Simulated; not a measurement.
**Nudged elastic band, with input and output: CH5Al2FOSi**

System: CH5Al2FOSi.
Method: RKS BHLYP-D4/def2-SVP.

It belongs to a series of runs on one base structure; here: band between the two ends. Figures and captions count atoms from 1; the log counts them from 0 in places.

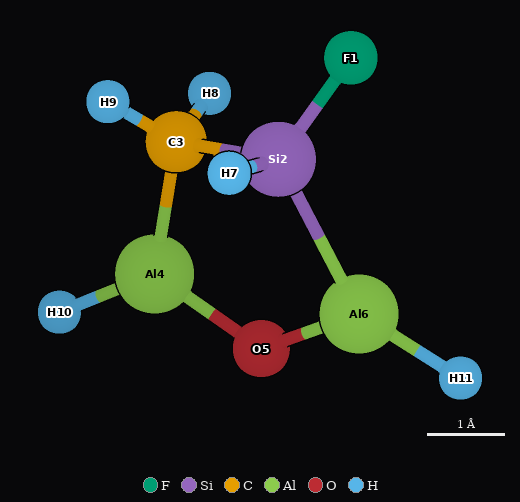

**Figure 1.** The starting structure (ball-and-stick view, seen at a tilt; atoms are numbered from 1 in the order of the input). Sticks mark near contacts.

**Input file**
```yaml
crystal:
  periodic: [false, false, false]
  atoms:
    - { symbol: F, position_ang: [-1.883219, -2.027743, -0.029949] }
    - { symbol: Si, position_ang: [-0.625221, -1.130644, 0.492397] }
    - { symbol: C, position_ang: [0.558182, -0.72446, -0.906077] }
    - { symbol: Al, position_ang: [1.259958, 1.082375, -0.601545] }
    - { symbol: O, position_ang: [0.184274, 1.940466, 0.413777] }
    - { symbol: Al, position_ang: [-1.131936, 1.172901, 1.195889] }
    - { symbol: H, position_ang: [0.083984, -1.956908, 1.504262] }
    - { symbol: H, position_ang: [-0.05324, -0.612148, -1.817036] }
    - { symbol: H, position_ang: [1.290029, -1.509878, -1.11716] }
    - { symbol: H, position_ang: [2.563837, 1.740767, -1.165457] }
    - { symbol: H, position_ang: [-2.181149, 1.968172, 2.051498] }
basis:
  gaussian: { orbitals: def2-SVP }
hamiltonian:
  xc: { name: BHLYP }
  dispersion: d4
neb:
  order_check: false
  images: 5
  f_tol: 0.05
  max_iterations: 27
  final_atoms:
    - { symbol: F, position_ang: [-1.98053466, -1.92569615, 0.1238643] }
    - { symbol: Si, position_ang: [-0.55982967, -1.18867908, 0.43949842] }
    - { symbol: C, position_ang: [0.58198145, -0.96333271, -0.97547856] }
    - { symbol: Al, position_ang: [1.95493717, 0.57951042, -0.90108217] }
    - { symbol: O, position_ang: [0.56601654, 1.77179149, 0.09716004] }
    - { symbol: Al, position_ang: [-0.84915532, 1.16366411, 0.97925866] }
    - { symbol: H, position_ang: [0.06075924, -1.95742497, 1.54634816] }
    - { symbol: H, position_ang: [-0.00150899, -0.61482278, -1.84602953] }
    - { symbol: H, position_ang: [1.091431, -1.88519221, -1.28048333] }
    - { symbol: H, position_ang: [0.85948464, 2.68282276, 0.10131552] }
    - { symbol: H, position_ang: [-1.6580824, 2.28025909, 1.73622749] }
  initial_path:
    images:
      - { positions_ang: [[-1.883219, -2.027743, -0.029949], [-0.625221, -1.130644, 0.492397], [0.558182, -0.72446, -0.906077], [1.259958, 1.082375, -0.601545], [0.184274, 1.940466, 0.413777], [-1.131936, 1.172901, 1.195889], [0.083984, -1.956908, 1.504262], [-0.05324, -0.612148, -1.817036], [1.290029, -1.509878, -1.11716], [2.563837, 1.740767, -1.165457], [-2.181149, 1.968172, 2.051498]] }
      - { positions_ang: [[-1.95226956, -1.92147262, -0.14912632], [-0.66667296, -1.10642117, 0.44369246], [0.58318721, -0.7857683, -0.89967415], [1.29293435, 1.04908039, -0.6390823], [0.11227409, 2.02627205, 0.15852125], [-1.07797467, 1.19249566, 1.09214188], [-0.0552412, -1.92646524, 1.50941135], [0.07952021, -0.77649398, -1.84570854], [1.35317995, -1.54103976, -0.92998796], [2.12185695, 1.8946657, -0.90451133], [-1.72529538, 1.83804728, 2.18492265]] }
      - { positions_ang: [[-2.02132011, -1.81520224, -0.26830364], [-0.70812491, -1.08219834, 0.39498791], [0.60819243, -0.8470766, -0.8932713], [1.32591069, 1.01578578, -0.67661959], [0.04027418, 2.11207811, -0.09673449], [-1.02401334, 1.21209031, 0.98839476], [-0.19446639, -1.89602248, 1.5145607], [0.21228042, -0.94083997, -1.87438107], [1.4163309, -1.57220153, -0.74281593], [1.6798769, 2.0485644, -0.64356566], [-1.26944176, 1.70792255, 2.31834731]] }
      - { positions_ang: [[-2.09037067, -1.70893187, -0.38748096], [-0.74957687, -1.05797551, 0.34628337], [0.63319764, -0.90838489, -0.88686845], [1.35888704, 0.98249117, -0.71415689], [-0.03172572, 2.19788416, -0.35199024], [-0.97005201, 1.23168497, 0.88464765], [-0.33369159, -1.86557972, 1.51971006], [0.34504064, -1.10518595, -1.90305361], [1.47948185, -1.60336329, -0.55564389], [1.23789685, 2.20246311, -0.38261999], [-0.81358815, 1.57779783, 2.45177196]] }
      - { positions_ang: [[-2.05375867, -1.78118663, -0.21703254], [-0.68632781, -1.10154337, 0.37735505], [0.61612558, -0.92670083, -0.91640515], [1.55757041, 0.84816425, -0.77646532], [0.1675217, 2.05585327, -0.20227348], [-0.92975312, 1.20901135, 0.91618465], [-0.20220798, -1.8961948, 1.52858942], [0.2295241, -0.94173156, -1.88404558], [1.35013157, -1.69730626, -0.79725704], [1.11175944, 2.36258299, -0.22130815], [-1.09508623, 1.81195158, 2.21325714]] }
      - { positions_ang: [[-2.01714666, -1.85344139, -0.04658412], [-0.62307874, -1.14511122, 0.40842673], [0.59905351, -0.94501677, -0.94594186], [1.75625379, 0.71383734, -0.83877374], [0.36676912, 1.91382238, -0.05255672], [-0.88945422, 1.18633773, 0.94772165], [-0.07072437, -1.92680988, 1.53746879], [0.11400755, -0.77827717, -1.86503755], [1.22078128, -1.79124923, -1.03887018], [0.98562204, 2.52270287, -0.05999632], [-1.37658431, 2.04610534, 1.97474231]] }
      - { positions_ang: [[-1.98053466, -1.92569615, 0.1238643], [-0.55982967, -1.18867908, 0.43949842], [0.58198145, -0.96333271, -0.97547856], [1.95493717, 0.57951042, -0.90108217], [0.56601654, 1.77179149, 0.09716004], [-0.84915532, 1.16366411, 0.97925866], [0.06075924, -1.95742497, 1.54634816], [-0.00150899, -0.61482278, -1.84602953], [1.091431, -1.88519221, -1.28048333], [0.85948464, 2.68282276, 0.10131552], [-1.6580824, 2.28025909, 1.73622749]] }
```

Machine: 2 threads of AMD EPYC (Zen 3), 24 GiB of memory available, shared host.

Run as:
```bash
dft run input.yaml --threads 2 --pin off --max-ram 3072MiB --backend cpu --events-out ev --progress --plain --runs-dir out
```

**Log**
```
Engine: dft, x86_64-unknown-linux-gnu
Functional definition: BHLYP
  parameter a = 0.5
  exchange = (1 - a)*b88_x + a*exact_x
  correlation = lyp_c
1215 factors; integrals over basis functions are off by at most 3.6e-4 eV
mean field evaluation 1: about -26935.1749 eV, gradient 6.8e1 eV
mean field evaluation 2: about -26926.8318 eV, gradient 9.3e1 eV
mean field evaluation 4: about -26944.2829 eV, gradient 4.0e0 eV
mean field evaluation 8: about -26944.3480 eV, gradient 9.9e-2 eV
mean field evaluation 16: about -26944.3480 eV, gradient 2.7e-5 eV
mean field -26944.34799308 eV, -990.1865252106 hartree, gradient 2.7e-5 eV, S^2 0.000000; 0 other end points of the search recorded, 0 dependent functions left out
the calculation of the forces begins
reference -26944.34819784 eV, -990.1865327353 hartree; 34, 34 occupied and 87, 87 virtual orbitals, 1215 factors
1217 factors; integrals over basis functions are off by at most 1.5e-3 eV
mean field evaluation 32: about -26942.5838 eV, gradient 2.3e-4 eV
mean field -26942.58379491 eV, -990.1216921236 hartree, gradient 1.6e-5 eV, S^2 0.000000; 0 other end points of the search recorded, 0 dependent functions left out
[... from here on the field's lines of each further geometry are left out, up to the last ...]
NEB iter   1: max|band force component| = 1.773e1 eV/Å  barrier→ = 5.9086 eV  barrier← = 4.1877 eV  Δτ_max = 0.1963 Å  (200 SCF iters)
NEB iter   2: max|band force component| = 6.417e0 eV/Å  barrier→ = 4.2945 eV  barrier← = 2.5736 eV  Δτ_max = 0.2000 Å  (160 SCF iters)
NEB iter   3: max|band force component| = 2.661e0 eV/Å  barrier→ = 3.5128 eV  barrier← = 1.7919 eV  Δτ_max = 0.1948 Å  (165 SCF iters)
NEB iter   4: max|band force component| = 1.127e0 eV/Å  barrier→ = 2.8187 eV  barrier← = 1.0977 eV  Δτ_max = 0.1769 Å  (156 SCF iters)
NEB iter   5: max|band force component| = 8.924e-1 eV/Å  barrier→ = 2.4024 eV  barrier← = 0.6814 eV  Δτ_max = 0.0702 Å  (160 SCF iters)
NEB iter   6: max|band force component| = 5.729e-1 eV/Å  barrier→ = 2.3097 eV  barrier← = 0.5887 eV  Δτ_max = 0.0580 Å  (165 SCF iters)
NEB iter   7: max|band force component| = 2.278e0 eV/Å  barrier→ = 2.2872 eV  barrier← = 0.5663 eV  CI = image 3  Δτ_max = 0.2000 Å  (165 SCF iters)
NEB iter   8: max|band force component| = 1.936e0 eV/Å  barrier→ = 3.1117 eV  barrier← = 1.3908 eV  CI = image 3  Δτ_max = 0.1991 Å  (157 SCF iters)
NEB iter   9: max|band force component| = 7.879e-1 eV/Å  barrier→ = 3.4383 eV  barrier← = 1.7174 eV  CI = image 3  Δτ_max = 0.2000 Å  (168 SCF iters)
NEB iter  10: max|band force component| = 7.031e-1 eV/Å  barrier→ = 3.4648 eV  barrier← = 1.7439 eV  CI = image 3  Δτ_max = 0.0741 Å  (160 SCF iters)
NEB iter  11: max|band force component| = 1.082e-1 eV/Å  barrier→ = 3.4212 eV  barrier← = 1.7002 eV  CI = image 3  Δτ_max = 0.0441 Å  (158 SCF iters)
NEB iter  12: max|band force component| = 6.107e-2 eV/Å  barrier→ = 3.4184 eV  barrier← = 1.6974 eV  CI = image 3  Δτ_max = 0.0998 Å  (160 SCF iters)
NEB iter  13: max|band force component| = 1.539e-1 eV/Å  barrier→ = 3.4135 eV  barrier← = 1.6926 eV  CI = image 3  Δτ_max = 0.0501 Å  (163 SCF iters)
NEB iter  14: max|band force component| = 6.722e-2 eV/Å  barrier→ = 3.4118 eV  barrier← = 1.6909 eV  CI = image 3  Δτ_max = 0.0350 Å  (162 SCF iters)
NEB iter  15: max|band force component| = 5.843e-2 eV/Å  barrier→ = 3.4100 eV  barrier← = 1.6891 eV  CI = image 3  Δτ_max = 0.0295 Å  (153 SCF iters)
the calculation of the forces begins
reference -26942.55979681 eV, -990.1208102098 hartree; 34, 34 occupied and 87, 87 virtual orbitals, 1217 factors
1217 factors; integrals over basis functions are off by at most 7.7e-4 eV
mean field evaluation 736: about -26940.9407 eV, gradient 5.1e-3 eV
mean field -26940.94066954 eV, -990.0613083801 hartree, gradient 1.0e-5 eV, S^2 0.000000; 1 other end points of the search recorded, 0 dependent functions left out
the calculation of the forces begins
reference -26940.94087117 eV, -990.0613157900 hartree; 34, 34 occupied and 87, 87 virtual orbitals, 1217 factors
NEB iter  16: max|band force component| = 3.824e-2 eV/Å  barrier→ = 3.4086 eV  barrier← = 1.6877 eV  CI = image 3  Δτ_max = 0.0000 Å  (308 SCF iters)
```

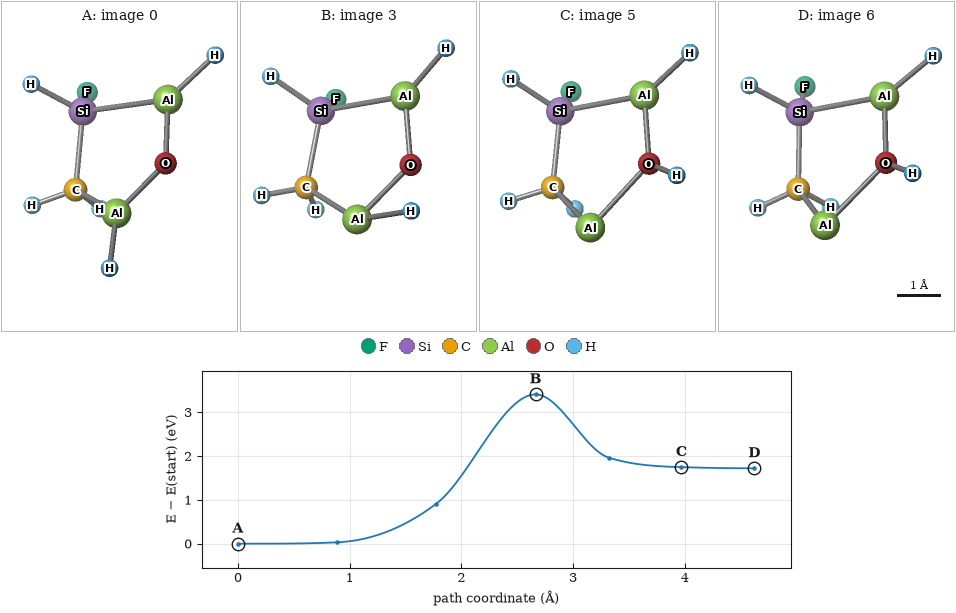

**Figure 2.** Images of the last band (counted from 0; ball-and-stick, seen at an oblique angle) above the energy along the path; the line is a cubic interpolation that uses the forces. The highest image is number 3, 3.409 eV above the start and 1.688 eV above the end (the climbing image); the end lies 1.721 eV above the start. The path is 4.62 Å long. The band converged in 16 iterations.

```
Total energy: -26941.37181340 eV, -990.0771526248 hartree
Atom 0 at    -2.037538    -1.627606    -0.214926 Å, force     0.025158     0.002445     0.017090 eV/Å
Atom 1 at    -0.622487    -1.108229     0.416554 Å, force    -0.029969     0.004046    -0.018994 eV/Å
Atom 2 at     0.659373    -0.952520    -0.942115 Å, force     0.024333    -0.022481     0.029362 eV/Å
Atom 3 at     1.395961     0.896511    -1.013308 Å, force    -0.003561     0.015761     0.010162 eV/Å
Atom 4 at     0.317032     1.905677     0.088605 Å, force     0.012322    -0.021692    -0.005379 eV/Å
Atom 5 at    -0.841570     1.220955     1.190428 Å, force    -0.005318    -0.000250    -0.007053 eV/Å
Atom 6 at    -0.203068    -2.113263     1.423516 Å, force     0.003465     0.000094     0.000934 eV/Å
Atom 7 at     0.150394    -1.127660    -1.901575 Å, force    -0.007796     0.019111    -0.012863 eV/Å
Atom 8 at     1.437117    -1.720015    -0.864517 Å, force    -0.012425    -0.007691    -0.010422 eV/Å
Atom 9 at     1.395271     2.490738    -0.438571 Å, force    -0.008195     0.007222    -0.002013 eV/Å
Atom 10 at    -1.584987     2.078312     2.276508 Å, force     0.001987     0.003436    -0.000824 eV/Å
Dipole moment:     0.120586    -0.014017     0.165682 e Å
this run last wrote the band of iteration 16 to [file]
```

**The last band as extended XYZ (Å, eV, eV/Å)**
```
11
Properties=species:S:1:pos:R:3:forces:R:3 image=0 energy=-26944.78024
F    -1.8832   -2.0277   -0.0299    0.0013  -0.0044   0.0011
Si   -0.6252   -1.1306    0.4924   -0.0134   0.0138  -0.0121
C     0.5582   -0.7245   -0.9061    0.0025  -0.0091   0.0005
Al    1.2600    1.0824   -0.6015    0.0018   0.0102   0.0060
O     0.1843    1.9405    0.4138   -0.0043   0.0016  -0.0055
Al   -1.1319    1.1729    1.1959    0.0136  -0.0131   0.0141
H     0.0840   -1.9569    1.5043    0.0021   0.0023   0.0046
H    -0.0532   -0.6121   -1.8170   -0.0009  -0.0018  -0.0018
H     1.2900   -1.5099   -1.1172   -0.0013  -0.0019  -0.0017
H     2.5638    1.7408   -1.1655    0.0015   0.0001  -0.0007
H    -2.1811    1.9682    2.0515   -0.0029   0.0024  -0.0047
11
Properties=species:S:1:pos:R:3:forces:R:3 image=1 energy=-26944.74922
F    -1.9795   -1.7769   -0.2534   -0.0102  -0.0305  -0.0124
Si   -0.6659   -1.1230    0.4629    0.0108   0.0012   0.0203
C     0.6482   -0.7657   -0.8429   -0.0157   0.0359   0.0014
Al    1.1666    1.1280   -0.7116    0.0035   0.0192   0.0232
O     0.0959    1.9638    0.3227    0.0053   0.0198   0.0442
Al   -1.0743    1.1667    1.2783   -0.0119  -0.0059   0.0026
H    -0.1683   -2.1332    1.4315    0.0083   0.0018  -0.0001
H     0.1664   -0.9047   -1.8237   -0.0045   0.0357   0.0090
H     1.4723   -1.4872   -0.8140    0.0053   0.0322   0.0009
H     2.3501    1.9253   -1.3507    0.0653  -0.0852  -0.0966
H    -1.9461    1.9498    2.3214   -0.0562  -0.0242   0.0074
11
Properties=species:S:1:pos:R:3:forces:R:3 image=2 energy=-26943.86522
F    -2.0214   -1.6556   -0.2498    0.0673  -0.0952  -0.0622
Si   -0.6448   -1.1155    0.4476   -0.0244  -0.0155   0.0485
C     0.6779   -0.8869   -0.9167    0.0266   0.1628   0.0777
Al    1.1983    1.0313   -0.8128   -0.5334   0.3528   0.4755
O     0.0704    1.8850    0.1406   -0.6290  -0.0306   0.1348
Al   -0.9675    1.1779    1.2525   -0.3256  -0.1536   0.1959
H    -0.2049   -2.1541    1.4089    0.0525  -0.1265  -0.0619
H     0.1669   -1.0866   -1.8729    0.0238   0.1407   0.0558
H     1.4522   -1.6603   -0.8382    0.0420   0.1726   0.0157
H     2.0100    2.3456   -0.8662    1.4950  -0.3243  -1.0653
H    -1.6716    2.0623    2.3274   -0.1950  -0.0831   0.1854
11
Properties=species:S:1:pos:R:3:forces:R:3 image=3 energy=-26941.37161
F    -2.0375   -1.6276   -0.2149    0.0252   0.0024   0.0171
Si   -0.6225   -1.1082    0.4166   -0.0300   0.0040  -0.0190
C     0.6594   -0.9525   -0.9421    0.0243  -0.0225   0.0294
Al    1.3960    0.8965   -1.0133   -0.0036   0.0158   0.0102
O     0.3170    1.9057    0.0886    0.0123  -0.0217  -0.0054
Al   -0.8416    1.2210    1.1904   -0.0053  -0.0003  -0.0071
H    -0.2031   -2.1133    1.4235    0.0035   0.0001   0.0009
H     0.1504   -1.1277   -1.9016   -0.0078   0.0191  -0.0129
H     1.4371   -1.7200   -0.8645   -0.0124  -0.0077  -0.0104
H     1.3953    2.4907   -0.4386   -0.0082   0.0072  -0.0020
H    -1.5850    2.0783    2.2765    0.0020   0.0034  -0.0008
11
Properties=species:S:1:pos:R:3:forces:R:3 image=4 energy=-26942.81390
F    -2.0542   -1.6290   -0.1799   -0.0135   0.0243   0.0719
Si   -0.6084   -1.1285    0.3915   -0.0146  -0.0200  -0.0537
C     0.6514   -0.9785   -0.9398   -0.0234  -0.0422   0.0323
Al    1.6014    0.7941   -1.2047    0.3407  -0.1881  -0.3113
O     0.4495    1.8709    0.0568    0.2190  -0.0611  -0.0428
Al   -0.7959    1.2030    1.1423    0.0971  -0.0212  -0.0855
H    -0.2114   -2.0794    1.4599   -0.0329   0.0525   0.0513
H     0.1535   -1.1304   -1.9095   -0.0207  -0.0027  -0.0300
H     1.4237   -1.7536   -0.8684   -0.0426  -0.0771  -0.0203
H     0.9850    2.6522   -0.1212   -0.6309   0.2473   0.5111
H    -1.5291    2.1222    2.1938    0.1217   0.0883  -0.1230
11
Properties=species:S:1:pos:R:3:forces:R:3 image=5 energy=-26943.03285
F    -2.0373   -1.7647   -0.0607    0.0056  -0.0149   0.0183
Si   -0.5921   -1.1660    0.4063    0.0013  -0.0073  -0.0026
C     0.6425   -0.9873   -0.9410   -0.0046  -0.0004  -0.0006
Al    1.8414    0.6889   -1.0657    0.0345  -0.0160   0.0158
O     0.5056    1.8158    0.0542   -0.0044  -0.0056   0.0089
Al   -0.8125    1.1702    1.0543    0.0007  -0.0063  -0.0139
H    -0.1165   -2.0284    1.5155    0.0138   0.0057   0.0078
H     0.0962   -0.8761   -1.8935   -0.0073   0.0351   0.0032
H     1.2721   -1.8782   -1.0519   -0.0215  -0.0150  -0.0255
H     0.7861    2.7307    0.0339   -0.0209   0.0107   0.0164
H    -1.5201    2.2379    1.9692    0.0029   0.0140  -0.0277
11
Properties=species:S:1:pos:R:3:forces:R:3 image=6 energy=-26943.05931
F    -1.9805   -1.9257    0.1239    0.0001  -0.0032   0.0002
Si   -0.5598   -1.1887    0.4395    0.0019  -0.0042  -0.0088
C     0.5820   -0.9633   -0.9755   -0.0186  -0.0121  -0.0044
Al    1.9549    0.5795   -0.9011    0.0097   0.0076  -0.0036
O     0.5660    1.7718    0.0972    0.0075   0.0050  -0.0077
Al   -0.8492    1.1637    0.9793    0.0007  -0.0048   0.0093
H     0.0608   -1.9574    1.5463   -0.0015   0.0047  -0.0033
H    -0.0015   -0.6148   -1.8460    0.0090  -0.0055   0.0113
H     1.0914   -1.8852   -1.2805   -0.0040   0.0119   0.0047
H     0.8595    2.6828    0.1013   -0.0014  -0.0029   0.0031
H    -1.6581    2.2803    1.7362   -0.0034   0.0036  -0.0009
```

**Summary**

- outcome: converged
- highest image above the start: 3.409 eV
- highest image above the end: 1.688 eV
- wall time: 10 min (CPU time 19 min)
- peak memory: 0.33 GiB

**Remarks**

Whether the highest image is a saddle point, and of what order, was not checked.
